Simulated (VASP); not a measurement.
# Band structure of black phosphorene under strain

Black phosphorene; a = 4.435 Å and b = 3.291 Å in the plane. Computed with PBE and spin–orbit coupling in VASP (a plane-wave cutoff of 350 eV and 7 × 9 × 1 k-points). Changes of the cell edges count from the unstrained cell. Each panel has its zero at its own valence-band top.

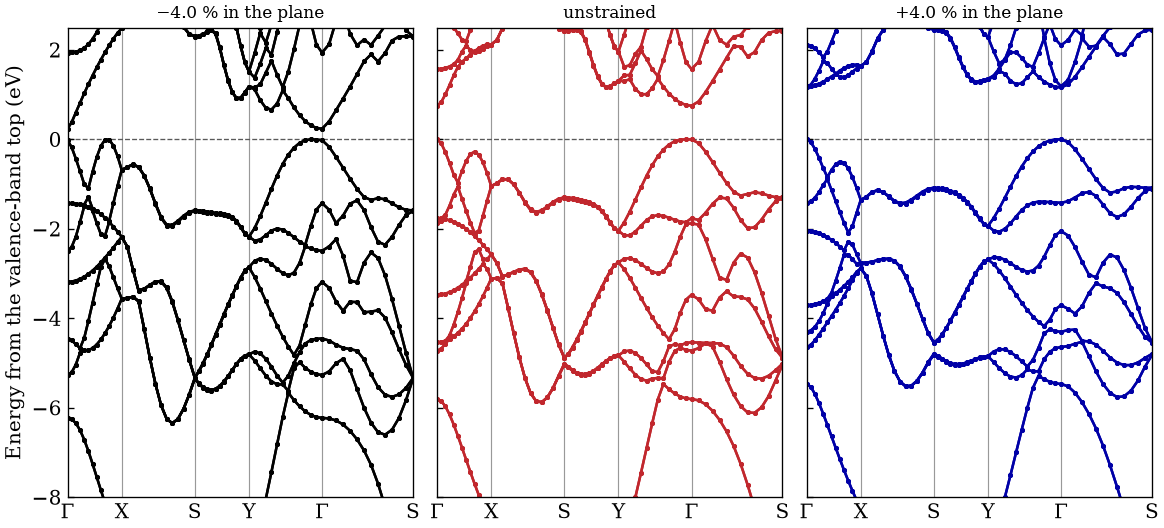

| cell | gap on the path (eV) | smallest vertical gap (eV) | valence top | conduction bottom |
| --- | --- | --- | --- | --- |
| −4.0 % in the plane | 0.24 | 0.25 | between Γ and Y (about 15 % of the way from Γ) | Γ |
| unstrained | 0.75 | 0.75 | between Γ and Y (about 8 % of the way from Γ) | Γ |
| +4.0 % in the plane | 1.16 | 1.16 | Γ | Γ |

The gap on this path is largest at +4.0 % in the plane, 1.16 eV, and smallest at −4.0 % in the plane, 0.24 eV. PBE as a rule gives too small a gap, so the measured one is probably larger.

What the underlying runs cost (VASP, SCF and bands, PBE+D3(BJ), spin-orbit, P, 4 atoms, k-mesh 7×9×1, cutoff 350 eV): 3 runs, 2 to 2.6 min each, on 4 MPI ranks of Intel Xeon Platinum 8259CL at 2.50GHz (Skylake/Cascade Lake), shared host.
